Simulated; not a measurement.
```xyz
13

Si   -0.3032    1.5161    0.5268
H     1.2432    1.4262   -0.7878
N    -0.3389   -0.1985    0.0552
C     0.1522   -1.1679    1.0272
C    -0.1380   -0.4759   -1.2237
H     1.1776    0.7964   -1.3801
H    -1.2386    2.1752   -0.4363
H    -0.9964    1.5196    1.8583
H     1.2082   -1.3943    0.8538
H     0.0391   -0.7672    2.0333
H    -0.4262   -2.0916    0.9536
H    -0.6708    0.0924   -1.9735
H     0.2919   -1.4307   -1.5067
```

A transition-state structure; geometry: PBE0-D4/def2-TZVP.

All numbers below come from an electronic-structure code, RKS PBE0-D4/def2-TZVPP.

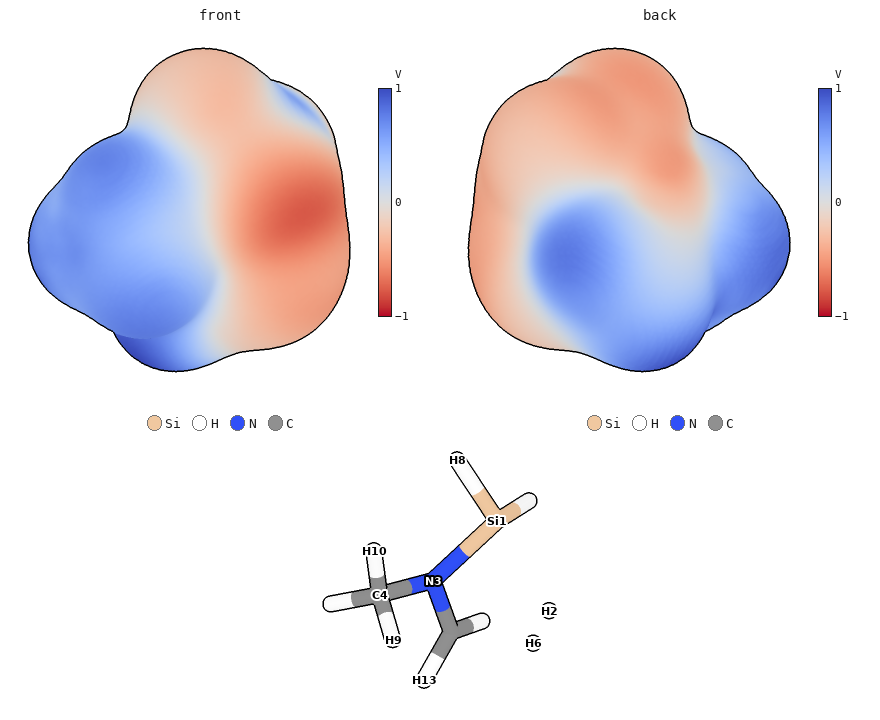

C$_{2}$H$_{7}$NSi···H···H. The molecular electrostatic potential painted on the density surface at 0.001 e/bohr³, seen from the front and from behind; red is negative and blue positive. The bare structure is drawn below in the same view.

**Where is the surface potential most negative and most positive?**

The most negative region (about −0.8 V, or −18 kcal/mol for a unit charge) lies over H2, the most positive (about +1.0 V, or +23 kcal/mol for a unit charge) over H13.

The PBE0-D4/def2-TZVPP run behind this (13 atoms in its input) took 2.1 s of wall time on 4 threads of Arm Neoverse V2. Launch command: `dft run in.yaml --threads 4 --pin off --events-out ev --progress --plain --max-ram 9574MiB`. The host was shared, and the program was a development build.
